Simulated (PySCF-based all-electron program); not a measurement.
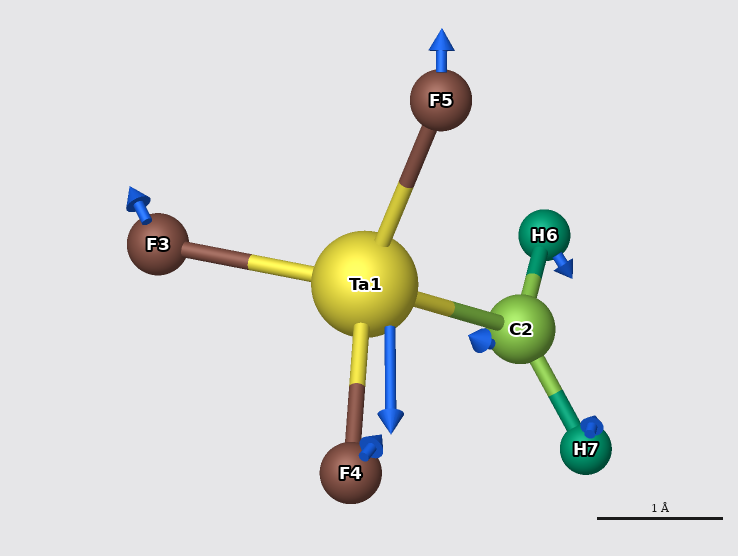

Arrows show the forces on the atoms, 0.7 Å of arrow for 1 eV/Å; forces under a tenth of the largest aren't drawn. The species is neutral and a spin singlet. Level of theory: PBE, all-electron, scalar-relativistic (Koelling-Harmon), large uncontracted Gaussian sets (PySCF-based all-electron program).

On which atom is the force largest, and how large is it?

On Ta1: 1.35 eV/Å.

Which bond do the forces act along most?

Ta1–F4, now 1.870 Å: the forces pull its atoms together, so a first step downhill shortens it.

List the force components in the frame of the picture (x right, y up, z towards the viewer), in eV/Å.

```csv
atom,Fx,Fy,Fz
Ta1,0.01,−1.23,0.56
C2,−0.27,0.10,0.30
F3,−0.20,0.41,−0.24
F4,0.21,0.26,−0.31
F5,0.01,0.51,−0.03
H6,0.18,−0.28,−0.02
H7,0.06,0.22,−0.26
```
